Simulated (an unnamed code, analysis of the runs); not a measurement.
# Scatterers in a linear Os chain, part 3 of 4

Aim: how strongly do single defects scatter electrons in this chain?

unnamed code; DFT PBE, plane waves, PAW; relaxation of a chain's period (the session's first sound run).

So far. Step 3 (Bands of the perfect wire): At the computed energy nearest the Fermi level there are 6 channels a spin, and the thermal average gives 6.00 G₀. Step 4 (Relaxation of the scattering region): The largest force component on a free atom ends at 0.013 eV/Å, under the limit of 0.03. Bi ends nearest to Os at 2.48 Å and Os at 2.48 Å.

### 5. Transmission, defect one Os replaced by Bi

This step: DFT PBE, plane waves, PAW; transmission of a junction in a chain (unnamed code).

The cell is now read as a scatterer between two semi-infinite leads, named by two sites one period apart. The scattering states in its self-consistent potential are matched to the leads' states at each energy. One point across is taken, as for a wire in vacuum.

File input.yaml:

```yaml
crystal:
  lattice:
    - [7.5, 0.0, 0.0]
    - [0.0, 7.5, 0.0]
    - [0.0, 0.0, 26.9901297762]
  atoms:
    - { symbol: Os, position: [0.5, 0.5, 0.0] }
    - { symbol: Os, position: [0.5, 0.5, 0.08311103] }
    - { symbol: Os, position: [0.5, 0.5, 0.16622206] }
    - { symbol: Os, position: [0.5, 0.5, 0.24933309] }
    - { symbol: Os, position: [0.5, 0.5, 0.3292672747] }
    - { symbol: Os, position: [0.5, 0.5, 0.4081804294] }
    - { symbol: Bi, position: [0.5, 0.5, 0.5] }
    - { symbol: Os, position: [0.5, 0.5, 0.5918195706] }
    - { symbol: Os, position: [0.5, 0.5, 0.6707327253] }
    - { symbol: Os, position: [0.5, 0.5, 0.75066691] }
    - { symbol: Os, position: [0.5, 0.5, 0.83377794] }
    - { symbol: Os, position: [0.5, 0.5, 0.91688897] }
kpoints:
  mp_grid: { grid: [1, 1, 5] }
scf:
  occupations: { method: fermi_dirac, width: 0.05 }
hamiltonian:
  xc: pbe
output:
  transmission:
    e_range: [-2, 2]
    de: 0.035
    kmesh: [1, 1]
    reduced_basis: true
    leads: [[11, 0]]
  dos: { projected: true, e_range: [-4, 3] }
  write_potential: true
  write_density: true
  volumetric_format: npy
  elf: true
```

Command:

```console
$ dft run input.yaml --threads 4 --pin off --max-ram 8192MiB --backend cpu --events-out ev --progress --plain --runs-dir out
```

Numbers of over 12 decimals in the logs are rounded to 6 here.

The program printed:

```text
[...]
Crystal: 12 atoms, lattice volume = 1518.195 Å³
Basis set: ecut = 420 eV, 29651 PW (Γ)
Bands: 115, of which v1, the nominal top of the filled ones, is band 96 counted from 1 (95 counted from 0)
Symmetry: 16 space group operations
[...]
k-points: 3 of 5
[...]
SCF iter   1: F=—  HF=-137570.224923 eV  |F-HF|=—  |Δ(HF+E_count)|=         —  Δρ=1.43e-2  dr2=8.36e0  ethr=1.77e-3  ⟨swp⟩=7.0  Hψ=1396  notcnv=0
[...]
SCF iter  11: F=-137569.834745 eV  HF=-137569.834745 eV  |F-HF|=6.98e-8  |Δ(HF+E_count)|=   2.20e-8  Δρ=1.21e-6  dr2=8.02e-8  ethr=5.24e-11  ⟨swp⟩=5.7  Hψ=770  notcnv=0
SCF 1 converged in 11 iterations: F = -137569.834745 eV  dr2 = 8.02e-8
[...]
transmission: 34 of 204 steps passed
transmission: 68 of 204 steps passed
[...]
transmission: 204 of 204 steps passed
WARN: The output density's exchange-correlation potential varies sharply where the density is thin. Do not read a vacuum level from v_tot or v_xc, or from such a field of the output density. On a cell that repeats whose density bears no net charge and no dipole along the vacuum's axis use v_es (v_loc + v_h of the components); under efield.dipole_correction with no amplitude use v_es + v_field, which holds any externa [...]
SCF converged after 11 iterations
Free energy (F): -137569.834745 eV
[...]
Internal energy: -137569.613636 eV  (E = F + TS)
E sigma→0 (E₀):  -137569.724190 eV
Entropy (-TS):   -0.221109 eV (-18.426 meV/atom)
Fermi energy:    -1.745668 eV
[...]
--- Band table (eV) ---
  k-point 0: bands = [... 92 lower, -2.0864, -1.8301, -1.8266, -1.6762, -1.6247, -1.6215, -1.4386, -1.4368, ... 15 higher]
  k-point 1: bands = [... 92 lower, -2.0860, -1.8309, -1.8271, -1.7306, -1.6240, -1.6210, -1.4741, -1.4391, ... 15 higher]
  k-point 2: bands = [... 92 lower, -1.9291, -1.9291, -1.8320, -1.8279, -1.6229, -1.6203, -1.6084, -1.6008, ... 15 higher]
--- Transmission ---
  basis      : 497 plane waves across, 34 finite elements along
  points     : 1, standing for a mesh of 1 x 1
[...]
crystal 0  : Os1, at the sites [11, 0], period 2.2432 Å, over 15.70 Å; its Hamiltonian steps by up to 22.3 meV
[...]
filled         : 18.7 meV over the level at which it is neutral
    channels       : 6.000000e0 a spin
[...]
junction   : crystal 0 to crystal 0, 0.42 to 25.17 Å
    transmission   : 2.724633e0 a spin
    error estimate : 1.202404e-3 a spin from the reduction of the transverse basis, at the most 1.580720e-3 at 0.205000 eV
    conductance    : 3.7462e14 S/m² at 300 K (3.7456e14 on every other energy)
    error estimate : 0.0 % from the energy spacing and 0.0 % from band edges of the leads and from resonances (wavevectors taken as independent; lower de), 0.0 % from the reduction of the transverse basis, 0.9 % from the steps of its leads' Hamiltonians or their offsets (lay more layers), 0.3 % from the distance to neutral
    resistance     : 1.4594e-3 Ω µm² beyond half of each lead's own
```

The job ended after 33 s (4 threads of Intel Xeon Platinum 8488C (Sapphire Rapids), shared host; peak memory 2.7 GiB; 2 min of CPU time).

This step gave:

```yaml
energy_at_zero_smearing: -137569.7242 eV
transmission_at_the_energy_nearest_the_fermi_level_one_spin: 2.725
step_of_the_lead_s_hamiltonian: 22.3 meV
conductance_of_the_junction: 2.720 G₀
```

Table of transmission, one spin by energy, zero at the Fermi level:

```tsv
energy (eV)	transmission, one spin
-2.000	1.53
-1.790	1.64
-1.615	1.74
-1.405	1.88
-1.195	2.06
-0.985	2.27
-0.810	2.45
-0.600	2.63
-0.390	2.75
-0.215	2.78
-0.005	2.72
0.205	2.57
0.415	2.36
0.590	2.17
0.800	1.96
1.010	1.80
1.185	1.71
1.395	1.72
1.605	1.67
1.815	1.65
```

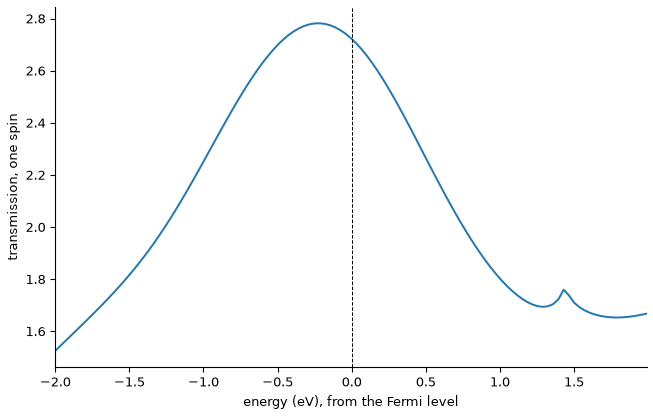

Transmission, one spin against energy.

Table of open channels of the lead, one spin by energy, zero at the Fermi level:

```tsv
energy (eV)	open channels of the lead, one spin
-2.000	4
-1.510	6
-0.985	6
-0.495	6
-0.005	6
0.485	4
1.010	4
1.500	3
```

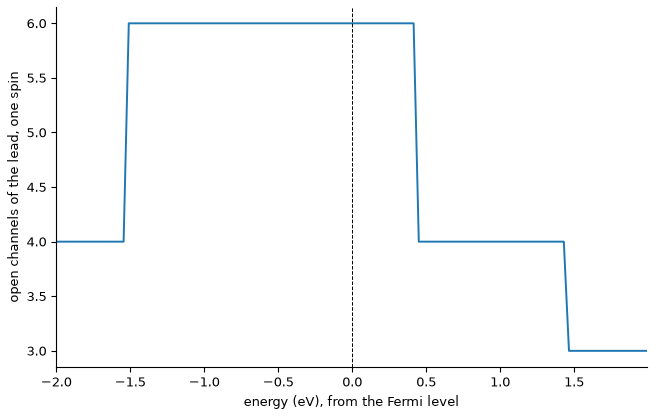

Open channels of the lead, one spin against energy.

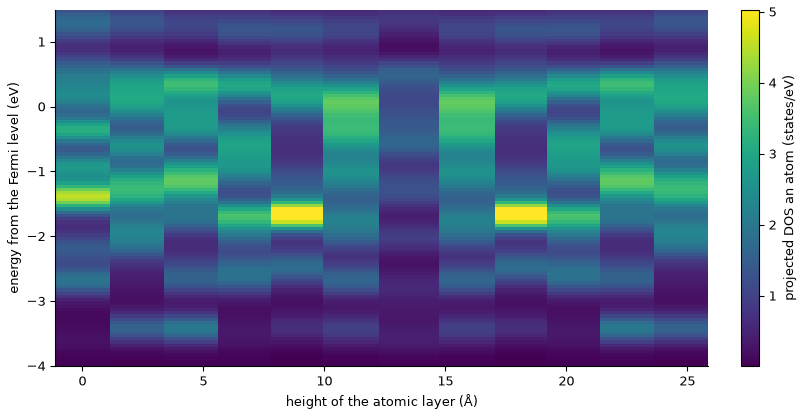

Projected DOS an atom over height of the atomic layer and energy from the Fermi level. Layers: Os Os Os Os Os Os Bi Os Os Os Os Os (hydrogen named only where alone); broadened by a Gaussian of 0.15 eV, since few k-points sample the long cell.

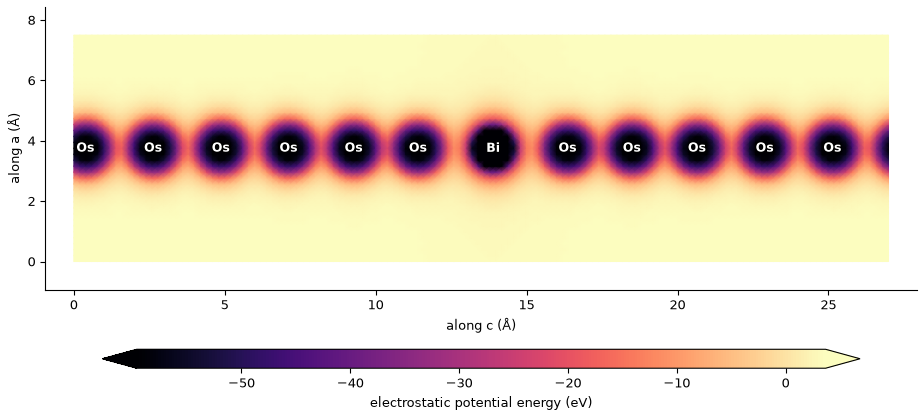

Electrostatic potential energy in the ca plane at fractional y = 0.500, with atoms of Os and Bi within 0.2 Å of it. With pseudopotentials it is smooth inside the atoms' cores, unlike the true potential.

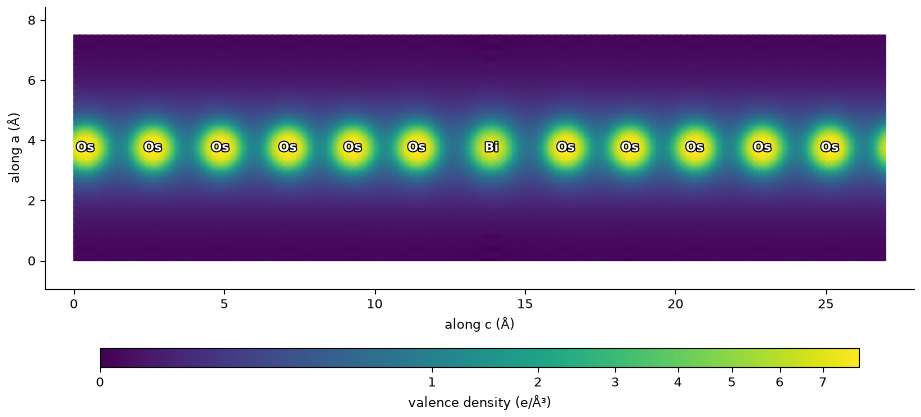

Valence density in the ca plane at fractional y = 0.500, with atoms of Os and Bi within 0.2 Å of it. It is the smooth field of the valence electrons, not physical close to the nuclei. The colour scale is stretched toward low values.

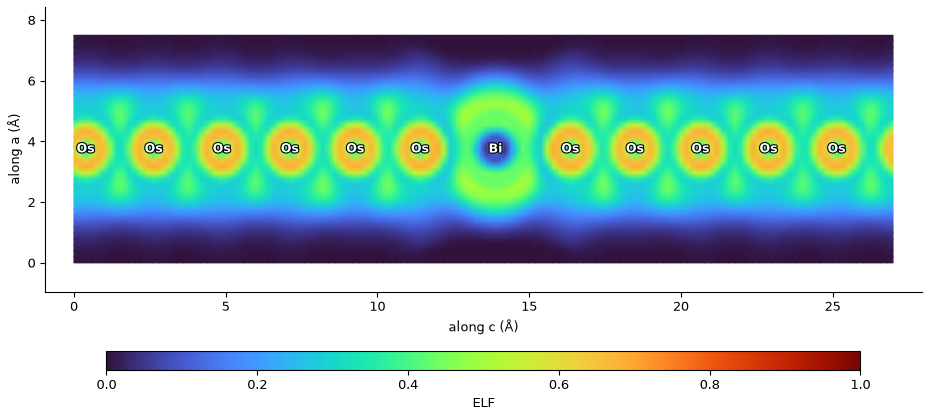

ELF in the ca plane at fractional y = 0.500, with atoms of Os and Bi within 0.2 Å of it. It is the smooth field of the valence electrons, not physical close to the nuclei.

By hand: the program gives 3.7462 × 10^14 S/m² over the cell's cross-section of 56.25 Å² = 5.625 × 10^-19 m², so one cell conducts 2.107 × 10^-4 S. Divided by G0 = 2e²/h = 7.748 × 10^-5 S this is 2.72 G0, a resistance of 4.75 kΩ.

The conductance is 2.72 G₀, with 6 channels a spin open in the lead. The lead's Hamiltonian steps by 22.3 meV, which the program lets pass, though it counts in the error estimate.

### 6. Conductance and thermopower from T(E)

This step: Landauer integrals over the computed T(E), interpolated linearly between its energies (analysis of the runs above).

Conductance and thermopower are moments of T(E) over the thermal window; sliding the window along E stands for a gate that leaves T(E) rigid.

Numbers from this step:

```yaml
conductance_at_300_k_interpolated_from_t_e: 2.719 G₀
thermopower_at_300_k: 1.405 μV/K
lorenz_number_over_l0: 0.9965
```

T(E) held rigid; rough near sharp steps of T(E). The conductance at 300 K by shift of the leads' level:

```tsv
shift of the leads' level (eV)	conductance at 300 K (G₀)
-1.50	1.82
-1.25	2.01
-1.00	2.25
-0.75	2.50
-0.50	2.70
-0.25	2.78
0.00	2.72
0.25	2.53
0.50	2.27
0.75	2.00
1.00	1.80
1.25	1.70
1.50	1.71
```

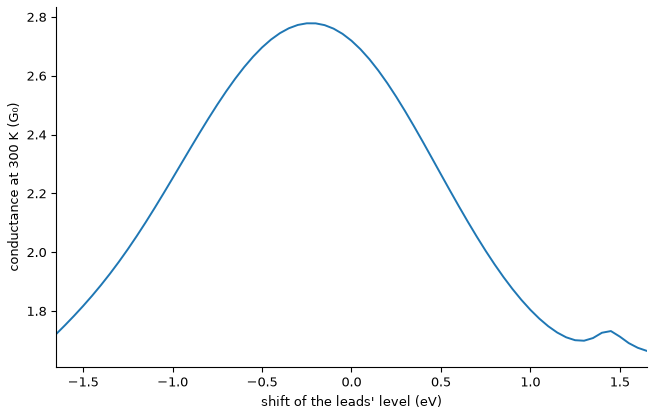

Conductance at 300 K, plotted against shift of the leads' level.

T(E) held rigid; rough near sharp steps of T(E). Thermopower at 300 K against shift of the leads' level:

```tsv
shift of the leads' level (eV)	thermopower at 300 K (μV/K)
-1.6	-2.59
-1.4	-2.91
-1.2	-3.27
-1.0	-3.33
-0.8	-2.90
-0.6	-2.09
-0.4	-1.03
-0.2	0.164
0.0	1.41
0.2	2.54
0.4	3.33
0.6	3.61
0.8	3.35
1.0	2.58
1.2	1.12
1.4	-1.13
1.6	1.14
```

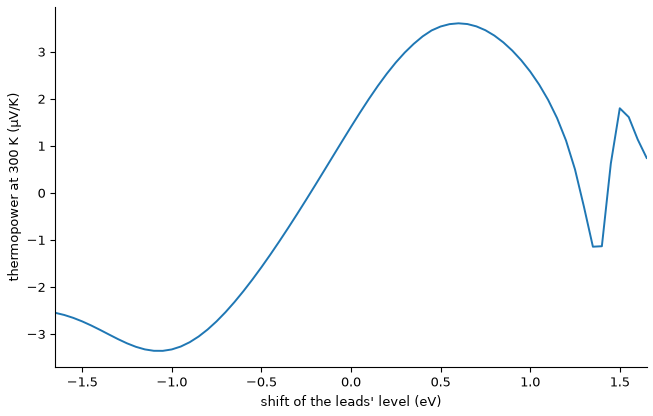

Thermopower at 300 K against shift of the leads' level.

The two levels move by half the bias each and T(E) is held rigid. The current from the zero-bias T(E) by bias:

```tsv
bias (V)	current from the zero-bias T(E) (μA)
0.000	0
0.100	21.1
0.200	42.1
0.300	63.0
0.400	83.8
0.500	104
0.600	125
0.700	145
0.800	165
0.900	185
1.000	204
1.100	223
1.200	242
1.300	260
1.400	278
1.500	296
1.600	313
1.700	330
1.800	347
1.900	363
2.000	379
```

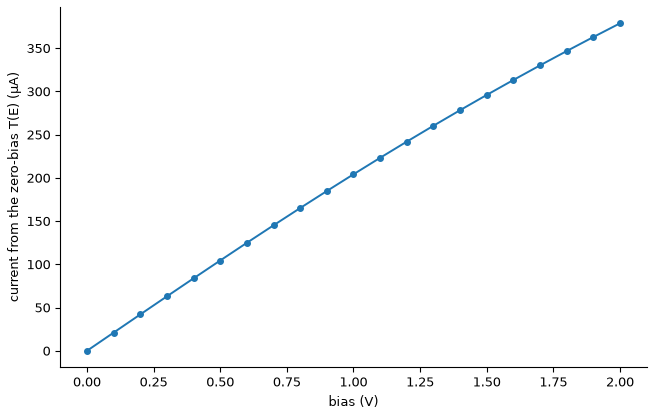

Current from the zero-bias T(E), plotted against bias.

By hand, Mott's formula: S = −(π²k²T/3e) d ln T/dE, and π²k²T/3e = 7.33 μV/K × eV at 300 K. The computed T is 2.76 at -0.075 eV and 2.68 at +0.065 eV, so d ln T/dE ≈ -0.189 per eV and S ≈ 1.38 μV/K, against 1.41 from the integrals.

The thermopower is 1.41 μV/K. The Lorenz ratio is 1.00, where the Wiedemann-Franz law gives 1. Moving the level by up to 0.1 eV either way gives 0.79 to 2.0 μV/K.

### 7. Transmission, defect one atom moved sideways, not relaxed

This step: DFT PBE, plane waves, PAW; transmission of a junction in a chain (unnamed code).

System of this step: linear Os chain, one atom moved sideways, not relaxed. The cell holds 12 atoms: 12 Os. Its edges and angles: a = 7.500 Å, b = 7.500 Å, c = 26.918 Å, α = 90.0°, β = 90.0°, γ = 90.0°. Regions: held atoms, 8 atoms (8 Os); free atoms, 4 atoms (4 Os). Vacuum lies along a and b. The structure's axis is c.

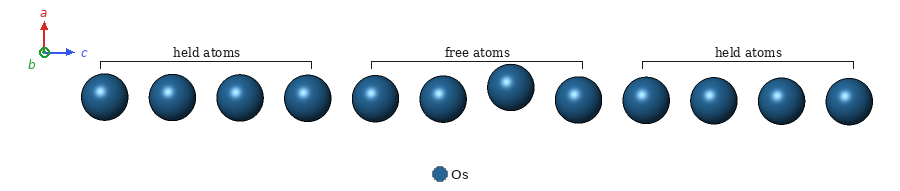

The cell of this step (osmium blue).

The transmission is computed for this geometry in the same way.

File input.yaml:

```yaml
crystal:
  lattice:
    - [7.5, 0.0, 0.0]
    - [0.0, 7.5, 0.0]
    - [0.0, 0.0, 26.9181297762]
  atoms:
    - { symbol: Os, position: [0.5, 0.5, 0.0] }
    - { symbol: Os, position: [0.5, 0.5, 0.083333333] }
    - { symbol: Os, position: [0.5, 0.5, 0.166666667] }
    - { symbol: Os, position: [0.5, 0.5, 0.25] }
    - { symbol: Os, position: [0.5, 0.5, 0.333333333] }
    - { symbol: Os, position: [0.5, 0.5, 0.416666667] }
    - { symbol: Os, position: [0.553333333, 0.5, 0.5] }
    - { symbol: Os, position: [0.5, 0.5, 0.583333333] }
    - { symbol: Os, position: [0.5, 0.5, 0.666666667] }
    - { symbol: Os, position: [0.5, 0.5, 0.75] }
    - { symbol: Os, position: [0.5, 0.5, 0.833333333] }
    - { symbol: Os, position: [0.5, 0.5, 0.916666667] }
kpoints:
  mp_grid: { grid: [1, 1, 5] }
scf:
  occupations: { method: fermi_dirac, width: 0.05 }
hamiltonian:
  xc: pbe
output:
  transmission:
    e_range: [-2, 2]
    de: 0.035
    kmesh: [1, 1]
    reduced_basis: true
    leads: [[11, 0]]
  dos: { projected: true, e_range: [-4, 3] }
  write_potential: true
  write_density: true
  volumetric_format: npy
```

The program printed:

```text
[...]
Crystal: 12 atoms, lattice volume = 1514.145 Å³
Basis set: ecut = 420 eV, 29625 PW (Γ)
Bands: 116, of which v1, the nominal top of the filled ones, is band 96 counted from 1 (95 counted from 0)
Symmetry: 4 space group operations
[...]
k-points: 3 of 5
[...]
SCF iter   1: F=—  HF=-136555.524584 eV  |F-HF|=—  |Δ(HF+E_count)|=         —  Δρ=1.06e-2  dr2=1.56e0  ethr=1.77e-3  ⟨swp⟩=6.3  Hψ=1378  notcnv=0
[...]
SCF iter   9: F=-136555.300923 eV  HF=-136555.300923 eV  |F-HF|=1.19e-9  |Δ(HF+E_count)|=   2.72e-8  Δρ=1.15e-6  dr2=2.21e-8  ethr=5.21e-11  ⟨swp⟩=7.7  Hψ=851  notcnv=0
SCF 1 converged in 9 iterations: F = -136555.300923 eV  dr2 = 2.21e-8
[...]
transmission: 34 of 204 steps passed
transmission: 68 of 204 steps passed
[...]
transmission: 204 of 204 steps passed
[...]
SCF converged after 9 iterations
Free energy (F): -136555.300923 eV
[...]
Internal energy: -136555.053821 eV  (E = F + TS)
E sigma→0 (E₀):  -136555.177372 eV
Entropy (-TS):   -0.247102 eV (-20.592 meV/atom)
Fermi energy:    -1.905588 eV
[...]
--- Band table (eV) ---
  k-point 0: bands = [... 92 lower, -2.1486, -2.1170, -1.9642, -1.9639, -1.8952, -1.8945, -1.7166, -1.6920, ... 16 higher]
  k-point 1: bands = [... 92 lower, -2.0989, -2.0608, -1.9877, -1.9810, -1.9162, -1.7777, -1.7152, -1.6763, ... 16 higher]
  k-point 2: bands = [... 92 lower, -2.1868, -2.1309, -1.9702, -1.8717, -1.8599, -1.7731, -1.7706, -1.5975, ... 16 higher]
--- Transmission ---
  basis      : 497 plane waves across, 34 finite elements along
  points     : 1, standing for a mesh of 1 x 1
[...]
filled         : 5.8 meV under the level at which it is neutral
    channels       : 6.000000e0 a spin
[...]
junction   : crystal 0 to crystal 0, 0.42 to 25.10 Å
    transmission   : 5.780692e0 a spin
[...]
conductance    : 7.9514e14 S/m² at 300 K (7.9505e14 on every other energy)
[...]
resistance     : 4.7680e-5 Ω µm² beyond half of each lead's own
```

The job ended after 36 s (4 threads; peak memory 2.4 GiB; 2.2 min of CPU time).

Numbers from this step:

```yaml
energy_at_zero_smearing: -136555.1774 eV
transmission_at_the_energy_nearest_the_fermi_level_one_spin: 5.781
step_of_the_lead_s_hamiltonian: 3.1 meV
conductance_of_the_junction: 5.773 G₀
```

Table of transmission, one spin by energy, zero at the Fermi level:

```tsv
energy (eV)	transmission, one spin
-2.000	3.87
-1.790	3.95
-1.615	3.98
-1.405	4.79
-1.195	5.46
-0.985	5.84
-0.810	5.95
-0.670	5.96
-0.600	5.96
-0.390	5.92
-0.215	5.88
-0.005	5.78
0.205	5.49
0.415	4.31
0.590	3.78
0.730	3.81
0.800	3.81
1.010	3.75
1.185	3.64
1.395	3.26
1.605	2.76
1.815	2.82
```

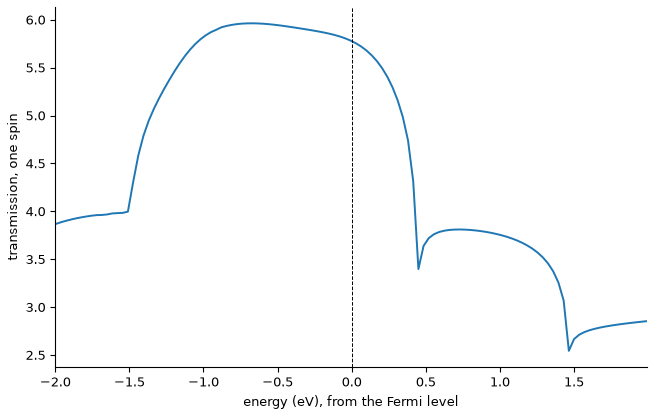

Transmission, one spin, plotted against energy.

Table of open channels of the lead, one spin by energy, zero at the Fermi level:

```tsv
energy (eV)	open channels of the lead, one spin
-2.000	4
-1.510	5
-0.985	6
-0.495	6
-0.005	6
0.485	4
1.010	4
1.500	3
```

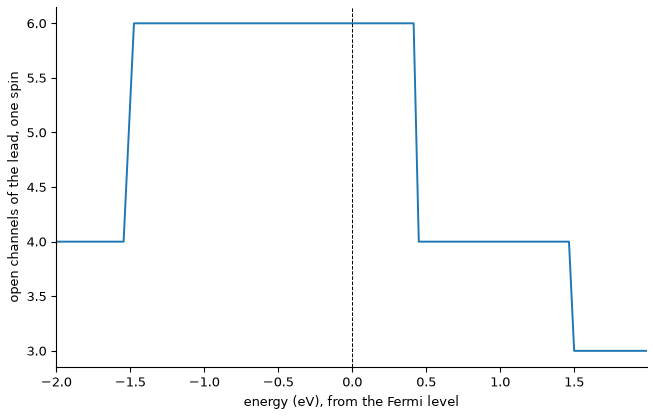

Open channels of the lead, one spin, plotted against energy.

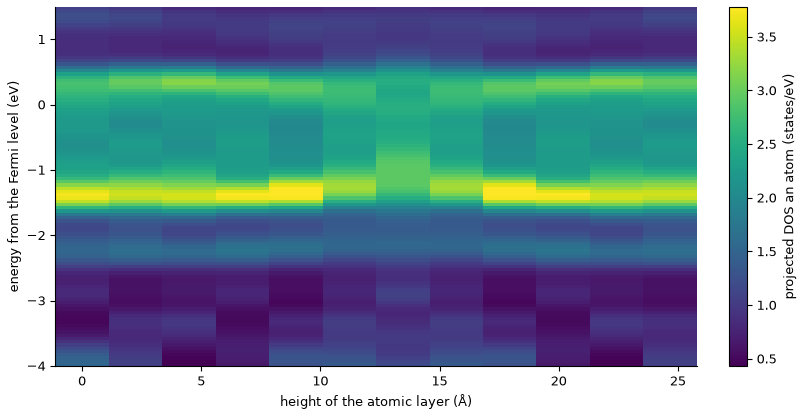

Projected DOS an atom over height of the atomic layer and energy from the Fermi level. Layers: Os Os Os Os Os Os Os Os Os Os Os Os (hydrogen named only where alone); broadened by a Gaussian of 0.15 eV, since few k-points sample the long cell.

The conductance is 5.77 G₀, with 6 channels a spin open in the lead. The lead's Hamiltonian steps by 3.1 meV, which the program lets pass, though it counts in the error estimate.

(Part 3 of 4 ends here.)

[Logs are printed without paths, hosts, clocks, repeated set-up lines and the standing remarks that a program may print on its own settings, such as how far it seeks lower states.]

[Hosts, paths, dates, database ids (printed as entryN), source tags and the programs' standing remarks are cut or masked in the printed files.]
